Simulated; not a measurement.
# Scatterers in a linear Ag chain, part 2 of 6

Wanted: T(E), conductance and thermopower of the chain with each of a few defects.

DFT LDA, plane waves, PAW; relaxation of a chain's period (the session's first sound run).

So far. Step 2 (Relaxing the period): The cell's length comes to 2.544 Å with no moment.

### 3. Bands of the perfect wire

This step: DFT LDA, plane waves, PAW; channels and complex bands of a perfect chain.

At the relaxed period the Bloch states of the perfect chain are found at each energy: those that move forward count the open channels, and those that decay describe how a disturbance dies away inside the wire itself. An energy step of 0.035 eV is under the 0.039 eV that the program asks for its thermal average at 300 K.

The input, input.yaml:

```yaml
crystal:
  lattice:
    - [7.5, 0.0, 0.0]
    - [0.0, 7.5, 0.0]
    - [0.0, 0.0, 2.544034677]
  atoms:
    - { symbol: Ag, position: [0.5, 0.5, 0.0] }
kpoints:
  mp_grid: { grid: [1, 1, 32] }
scf:
  occupations: { method: fermi_dirac, width: 0.05 }
hamiltonian:
  xc: lda
output:
  transmission:
    e_range: [-2, 2]
    de: 0.035
    kmesh: [1, 1]
    reduced_basis: true
    leads: [[0, 0]]
```

Started as:

```console
$ dft run input.yaml --threads 4 --pin off --max-ram 8192MiB --backend cpu --events-out ev --progress --plain --runs-dir out
```

Numbers of over 12 decimals in the logs are rounded to 6 here.

What it wrote:

```text
[...]
Crystal: 1 atoms, lattice volume = 143.102 Å³
Basis set: ecut = 420 eV, 2817 PW (Γ)
Bands: 14, of which v1, the nominal top of the filled ones, is band 10 counted from 1 (9 counted from 0)
Symmetry: 16 space group operations
[...]
k-points: 17 of 32
[...]
SCF iter   1: F=—  HF=-7456.128379 eV  |F-HF|=—  |Δ(HF+E_count)|=         —  Δρ=2.40e-3  dr2=6.98e-3  ethr=1.77e-3  ⟨swp⟩=5.3  Hψ=1214  notcnv=0
[...]
SCF iter   6: F=-7456.130395 eV  HF=-7456.130395 eV  |F-HF|=2.00e-10  |Δ(HF+E_count)|=   3.94e-9  Δρ=9.43e-7  dr2=9.52e-10  ethr=1.79e-10  ⟨swp⟩=3.1  Hψ=779  notcnv=0
SCF 1 converged in 6 iterations: F = -7456.130395 eV  dr2 = 9.52e-10
[...]
transmission: 4 of 24 steps passed
transmission: 8 of 24 steps passed
[...]
transmission: 24 of 24 steps passed
SCF converged after 6 iterations
Free energy (F): -7456.130395 eV
[...]
Internal energy: -7456.125928 eV  (E = F + TS)
E sigma→0 (E₀):  -7456.128161 eV
Entropy (-TS):   -0.004467 eV (-4.467 meV/atom)
Fermi energy:    -2.938853 eV
[...]
--- Band table (eV; the first three rows and the last of 17) ---
  k-point 0: bands = [... 6 lower, -5.7035, -4.5959, -4.5959, -4.1162, 0.4075, 0.4075, 2.1418, 3.2732]
  k-point 1: bands = [... 6 lower, -5.6996, -4.6253, -4.6253, -4.0997, 0.4452, 0.4452, 2.1634, 3.2949]
  k-point 2: bands = [... 6 lower, -5.6880, -4.7101, -4.7101, -4.0498, 0.5557, 0.5557, 2.2283, 3.3601]
  k-point 16: bands = [... 6 lower, -5.2851, -5.2846, -4.4017, 1.2075, 3.5214, 6.0699, 6.0699, 7.6170]
--- Transmission ---
  basis      : 497 plane waves across, 4 finite elements along
  points     : 1, standing for a mesh of 1 x 1
  filling    : by the input's occupations and mesh, since the crystals that have channels conduct as metals do. If one of these is a semiconductor, that mesh has misplaced its level
  energies   : 115 from -2.000000 to 1.990000 eV about the Fermi level, 0.035000 eV apart; the leads are filled to 0.000000 eV, and channels, transmission and decay are at -0.005000 eV
  crystal 0  : Ag1, at the sites [0, 0], period 2.5440 Å: whole cells are its period
    offset         : up to 0.0000 Å between an atom of the period and one for which it stands
    filled         : 0.3 meV under the level at which it is neutral
    channels       : 1.000000e0 a spin
    conductance    : 1.3774e14 S/m² at 300 K; may be off by some 0.0 % by where its bands' edges are placed, 0.0 % from the distance to neutral
```

Run time: 7.6 s. Hardware: 4 threads of Arm Neoverse V2, shared host; peak memory 0.42 GiB; 27 s of CPU time.

This step gave:

- energy at zero smearing: -7456.1282 eV
- channels at the energy nearest the Fermi level, one spin: 1
- conductance of the lead as this run defines it: 1.0000 G₀
- band gap: 0 eV

Open channels of the lead, one spin against energy, zero at the Fermi level:

| energy (eV) | open channels of the lead, one spin |
| --- | --- |
| -2.000 | 3 |
| -1.790 | 3 |
| -1.615 | 1 |
| -1.405 | 0 |
| -1.195 | 0 |
| -0.985 | 1 |
| -0.810 | 1 |
| -0.600 | 1 |
| -0.390 | 1 |
| -0.215 | 1 |
| -0.005 | 1 |
| 0.205 | 1 |
| 0.415 | 1 |
| 0.590 | 1 |
| 0.800 | 1 |
| 1.010 | 1 |
| 1.185 | 1 |
| 1.395 | 1 |
| 1.605 | 1 |
| 1.815 | 1 |

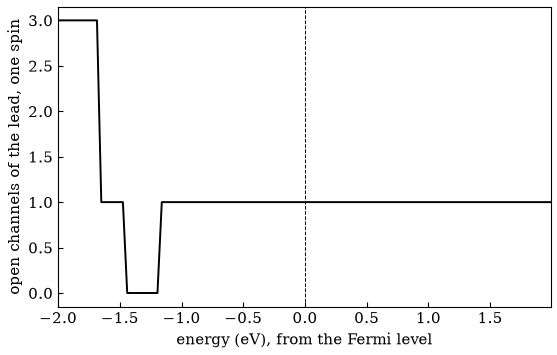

Open channels of the lead, one spin against energy.

The slowest values at each energy, most degenerate partners merged, listed up to 1.5 1/Å. The Im kz of the slowest decaying states by energy, zero at the Fermi level:

| energy (eV) | decay 1 (Å⁻¹) | decay 2 (Å⁻¹) | decay 3 (Å⁻¹) | decay 4 (Å⁻¹) |
| --- | --- | --- | --- | --- |
| -2.000 | 0.553 | 0.624 | 0.624 | 1.40 |
| -1.510 | 0.168 | 0.349 | 0.867 | 0.867 |
| -0.985 | 0.322 | 0.332 | 1.01 | 1.01 |
| -0.495 | 0.404 | 0.459 | 1.10 | 1.10 |
| -0.005 | 0.444 | 0.560 | 1.17 | 1.17 |
| 0.485 | 0.462 | 0.639 | 1.13 | 1.19 |
| 1.010 | 0.462 | 0.705 | 1.06 | 1.15 |
| 1.500 | 0.444 | 0.754 | 0.996 | 1.11 |

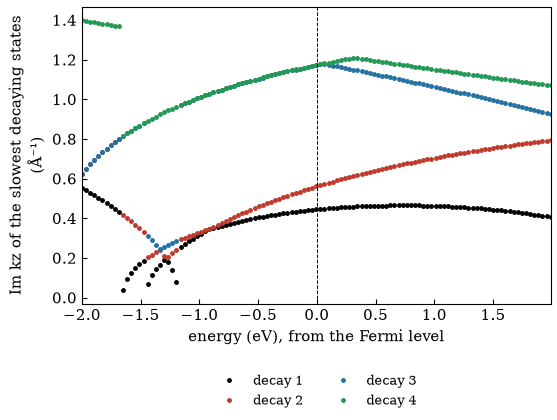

Im kz of the slowest decaying states, plotted against energy.

By hand: the program gives 1.3774 × 10^14 S/m² over the cell's cross-section of 56.25 Å² = 5.625 × 10^-19 m², so one cell conducts 7.748 × 10^-5 S. Divided by G0 = 2e²/h = 7.748 × 10^-5 S this is 1.000 G0, a resistance of 12.9 kΩ.

At the computed energy nearest the Fermi level there are 1 channel a spin, and the thermal average gives 1.000 G₀.

### 4. Relaxation of the scattering region, 14 atoms, spin none, defect SS set into the chain

This step: DFT LDA, plane waves, PAW; relaxation of a junction in a chain, ends held.

System of this step: linear Ag chain, SS set into the chain. The cell holds 14 atoms: 12 Ag and 2 S. Its edges and angles: a = 7.500 Å, b = 7.500 Å, c = 34.581 Å, α = 90.0°, β = 90.0°, γ = 90.0°. Regions: held atoms, 7 atoms (7 Ag); free atoms, 7 atoms (5 Ag and 2 S). Vacuum lies along a and b. The structure's axis is c.

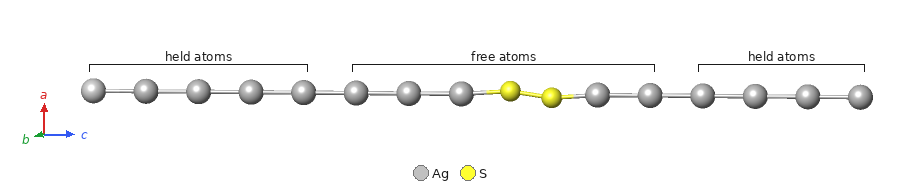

The cell of this step (silver light grey, sulfur yellow). Some periodic images of atoms are drawn too.

7 atoms at the defect are free to relax, while 7 stay where the perfect chain has them, so that the ends still repeat as a lead.

The input, input.yaml:

```yaml
crystal:
  lattice:
    - [7.5, 0.0, 0.0]
    - [0.0, 7.5, 0.0]
    - [0.0, 0.0, 34.5814161237]
  atoms:
    - { symbol: Ag, position: [0.5, 0.5, 0.0] }
    - { symbol: Ag, position: [0.5, 0.5, 0.073566527] }
    - { symbol: Ag, position: [0.5, 0.5, 0.147133054] }
    - { symbol: Ag, position: [0.5, 0.5, 0.22069958] }
    - { symbol: Ag, position: [0.5, 0.5, 0.294266107] }
    - { symbol: Ag, position: [0.5, 0.5, 0.367832634] }
    - { symbol: Ag, position: [0.5, 0.5, 0.441399161] }
    - { symbol: Ag, position: [0.5, 0.5, 0.632167366] }
    - { symbol: Ag, position: [0.5, 0.5, 0.705733893] }
    - { symbol: Ag, position: [0.5, 0.5, 0.77930042] }
    - { symbol: Ag, position: [0.5, 0.5, 0.852866946] }
    - { symbol: Ag, position: [0.5, 0.5, 0.926433473] }
    - { symbol: S, position: [0.52, 0.5, 0.510077667] }
    - { symbol: S, position: [0.48, 0.5, 0.567912199] }
kpoints:
  mp_grid: { grid: [1, 1, 2] }
scf:
  occupations: { method: fermi_dirac, width: 0.05 }
hamiltonian:
  xc: lda
relax:
  constraints: [{ sites: [0, 1, 2, 3, 9, 10, 11] }]
  f_tol: 0.03
  max_steps: 40
```

What it wrote:

```text
[...]
Crystal: 14 atoms, lattice volume = 1945.205 Å³
Basis set: ecut = 420 eV, 38051 PW (Γ)
Bands: 144, of which v1, the nominal top of the filled ones, is band 120 counted from 1 (119 counted from 0)
Symmetry: 2 space group operations
[...]
k-points: 2
[...]
SCF iter   1: F=—  HF=-91210.929922 eV  |F-HF|=—  |Δ(HF+E_count)|=         —  Δρ=3.27e-3  dr2=1.20e0  ethr=1.77e-3  ⟨swp⟩=7.5  Hψ=1226  notcnv=0  defer=6
[...]
SCF iter  12: F=-91210.853855 eV  HF=-91210.853872 eV  |F-HF|=1.64e-5  |Δ(HF+E_count)|=   3.16e-7  Δρ=1.44e-5  dr2=1.80e-5  ethr=9.37e-9  ⟨swp⟩=4.0  Hψ=913  notcnv=0
SCF 1 converged in 12 iterations: F = -91210.853855 eV  dr2 = 1.80e-5
[...]
relax step   1: F+E_penalty+E_count = -91210.85385543 eV  Δ(F+E_penalty+E_count) = +0.000e0 eV  max|allowed force component| = 1.672e0 eV/Å  Δτ_max = 0.0000 Å  (12 SCF iters, dr2 threshold 2.25e-5 eV, accepted)
[...]
SCF iter   8: F=-91211.183735 eV  HF=-91211.183749 eV  |F-HF|=1.39e-5  |Δ(HF+E_count)|=   7.16e-6  Δρ=2.23e-5  dr2=2.39e-5  ethr=4.17e-8  ⟨swp⟩=3.0  Hψ=930  notcnv=0
SCF 2 converged in 8 iterations: F = -91211.183735 eV  dr2 = 2.39e-5
relax step   2: F+E_penalty+E_count = -91211.18373475 eV  Δ(F+E_penalty+E_count) = -3.299e-1 eV  max|allowed force component| = 1.186e0 eV/Å  Δτ_max = 0.1750 Å  (8 SCF iters, dr2 threshold 1.00e-4 eV, accepted)
SCF iter   1: F=—  HF=-91211.626551 eV  |F-HF|=—  |Δ(HF+E_count)|=         —  Δρ=2.75e-3  dr2=8.41e-2  ethr=6.75e-4  ⟨swp⟩=6.5  Hψ=766  notcnv=0  defer=27
[...]
SCF iter   8: F=-91211.602856 eV  HF=-91211.602870 eV  |F-HF|=1.35e-5  |Δ(HF+E_count)|=   4.67e-5  Δρ=1.79e-5  dr2=1.73e-5  ethr=3.67e-8  ⟨swp⟩=3.0  Hψ=1015  notcnv=0
SCF 3 converged in 8 iterations: F = -91211.602856 eV  dr2 = 1.73e-5
relax step   3: F+E_penalty+E_count = -91211.60285625 eV  Δ(F+E_penalty+E_count) = -4.191e-1 eV  max|allowed force component| = 1.164e0 eV/Å  Δτ_max = 0.1987 Å  (8 SCF iters, dr2 threshold 8.80e-5 eV, accepted)
[...]
relax step   4: F+E_penalty+E_count = -91211.87134377 eV  Δ(F+E_penalty+E_count) = -2.685e-1 eV  max|allowed force component| = 6.112e-1 eV/Å  Δτ_max = 0.1949 Å  (8 SCF iters, dr2 threshold 1.00e-4 eV, accepted)
[...]
relax step   5: F+E_penalty+E_count = -91211.93842544 eV  Δ(F+E_penalty+E_count) = -6.708e-2 eV  max|allowed force component| = 1.808e-1 eV/Å  Δτ_max = 0.1767 Å  (6 SCF iters, dr2 threshold 1.00e-4 eV, accepted)
[...]
relax step   6: F+E_penalty+E_count = -91211.94424794 eV  Δ(F+E_penalty+E_count) = -5.823e-3 eV  max|allowed force component| = 3.897e-2 eV/Å  Δτ_max = 0.0424 Å  (8 SCF iters, dr2 threshold 2.86e-6 eV, accepted)
[...]
relax step   7: F+E_penalty+E_count = -91211.94506300 eV  Δ(F+E_penalty+E_count) = -8.151e-4 eV  max|allowed force component| = 2.945e-2 eV/Å  Δτ_max = 0.0446 Å  (8 SCF iters, accepted)
[...]
relax step   8: F+E_penalty+E_count = -91211.94595603 eV  Δ(F+E_penalty+E_count) = -8.930e-4 eV  max|allowed force component| = 1.220e-2 eV/Å  Δτ_max = 0.0451 Å  (9 SCF iters, accepted)
SCF iter   1: F=—  HF=-91211.949157 eV  |F-HF|=—  |Δ(HF+E_count)|=         —  Δρ=5.10e-4  dr2=5.07e-3  ethr=1.97e-5  ⟨swp⟩=5.5  Hψ=655  notcnv=0  defer=28
[...]
SCF iter   9: F=-91211.946397 eV  HF=-91211.946397 eV  |F-HF|=1.40e-8  |Δ(HF+E_count)|=   2.17e-8  Δρ=8.23e-7  dr2=2.56e-8  ethr=4.17e-11  ⟨swp⟩=4.0  Hψ=919  notcnv=0
SCF 9 converged in 9 iterations: F = -91211.946397 eV  dr2 = 2.56e-8
relax step   9: F+E_penalty+E_count = -91211.94639719 eV  Δ(F+E_penalty+E_count) = -4.412e-4 eV  max|allowed force component| = 7.286e-3 eV/Å  Δτ_max = 0.0587 Å  (9 SCF iters, accepted)
SCF converged after 9 iterations
Free energy (F): -91211.946397 eV
[...]
Internal energy: -91211.833375 eV  (E = F + TS)
E sigma→0 (E₀):  -91211.889886 eV
Entropy (-TS):   -0.113022 eV (-8.073 meV/atom)
Fermi energy:    -2.986613 eV
[...]
--- Forces (eV/Å), atoms counted from 1 ---
  atom   1  Ag     0.00031948     0.00000000    -0.00128939
  atom   2  Ag    -0.00007489     0.00000000    -0.00166490
  atom   3  Ag    -0.00183283     0.00000000     0.02013978
  atom   4  Ag     0.00579164     0.00000000     0.60097147
  atom   5  Ag    -0.00012213     0.00000000     0.00609455
  atom   6  Ag    -0.00115661     0.00000000    -0.00050126
  atom   7  Ag     0.00256452     0.00000000    -0.00118947
  atom   8  Ag    -0.00382026     0.00000000    -0.00116086
  atom   9  Ag     0.00099163     0.00000000    -0.00099311
  atom  10  Ag     0.00530771     0.00000000    -0.59983988
  atom  11  Ag    -0.00781800     0.00000000    -0.02674783
  atom  12  Ag     0.00005785     0.00000000     0.00463354
  atom  13  S     -0.00548467     0.00000000    -0.00573802
  atom  14  S      0.00526990     0.00000000     0.00728621
  max |Σ_I F_I| component: 6.66e-6 eV/Å
--- Relaxed structure (9 steps of the walk, 9 accepted, 0 SCFs on fresh bases) ---
  F+E_penalty+E_count = -91211.94639719 eV   max|allowed force component| = 7.286e-3 eV/Å
  atoms:
    - { symbol: Ag, position: [0.5, 0.5, 0.0] }
    - { symbol: Ag, position: [0.5, 0.5, 0.073566527] }
    - { symbol: Ag, position: [0.5, 0.5, 0.147133054] }
    - { symbol: Ag, position: [0.5, 0.5, 0.22069958] }
    - { symbol: Ag, position: [0.496981, 0.5, 0.298461] }
    - { symbol: Ag, position: [0.521129, 0.5, 0.376067] }
    - { symbol: Ag, position: [0.505566, 0.5, 0.453496] }
    - { symbol: Ag, position: [0.493261, 0.5, 0.624027] }
    - { symbol: Ag, position: [0.478792, 0.5, 0.701399] }
    - { symbol: Ag, position: [0.5, 0.5, 0.779300] }
    - { symbol: Ag, position: [0.5, 0.5, 0.852866946] }
    - { symbol: Ag, position: [0.5, 0.5, 0.926433473] }
    - { symbol: S, position: [0.596475, 0.5, 0.519142] }
    - { symbol: S, position: [0.402933, 0.5, 0.558322] }
```

Elapsed: 75 s, on 4 threads; peak memory 2.4 GiB.

The steps of the relaxation:

| step | energy less that of the first step (eV) | largest force component (eV/Å) |
| --- | --- | --- |
| 1 | 0.0000 | 1.6720 |
| 2 | -0.3299 | 1.1863 |
| 3 | -0.7490 | 1.1637 |
| 4 | -1.0175 | 0.6112 |
| 5 | -1.0846 | 0.1808 |
| 6 | -1.0904 | 0.0390 |
| 7 | -1.0912 | 0.0294 |
| 8 | -1.0921 | 0.0122 |
| 9 | -1.0925 | 0.0073 |

Forces are held to the 2 operations that the run works with; a distortion that breaks them can't arise in this run.

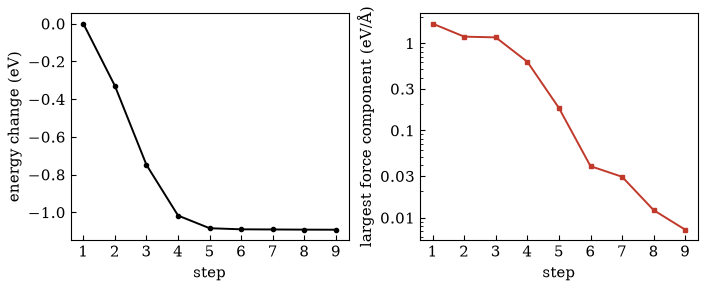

Energy and largest force along the relaxation.

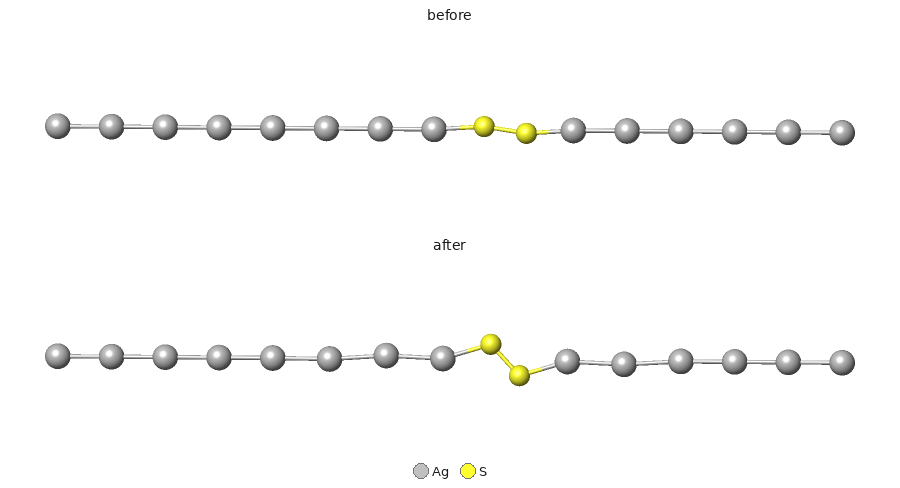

The structure before and after the relaxation, drawn at the same scale.

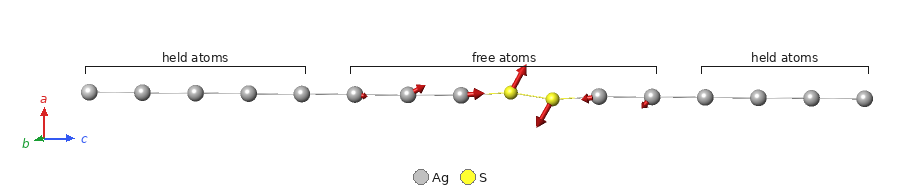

Displacements in the relaxation, exaggerated; the longest in the cell stands for 0.67 Å. Some periodic images of atoms are drawn too.

The atoms that moved most (Å):

| atom | dx | dy | dz | length |
| --- | --- | --- | --- | --- |
| S14 | -0.578 | 0.000 | -0.332 | 0.666 |
| S13 | 0.574 | 0.000 | 0.313 | 0.654 |
| Ag7 | 0.042 | 0.000 | 0.418 | 0.420 |
| Ag6 | 0.158 | 0.000 | 0.285 | 0.326 |
| Ag8 | -0.051 | 0.000 | -0.282 | 0.286 |
| Ag9 | -0.159 | 0.000 | -0.150 | 0.219 |
| Ag5 | -0.023 | 0.000 | 0.145 | 0.147 |

Numbers from this step:

```yaml
energy_at_zero_smearing: -91211.8899 eV
```

The largest force component on a free atom ends at 0.007 eV/Å, under the limit of 0.03. The first S ends nearest to S at 1.99 Å and Ag at 2.37 Å.

(Part 2 of 6 ends here.)

[Logs are printed without paths, hosts, clocks, repeated set-up lines and the standing remarks that a program may print on its own settings, such as how far it seeks lower states.]

[Hosts, paths, dates, database ids (printed as entryN), source tags and the programs' standing remarks are cut or masked in the printed files.]
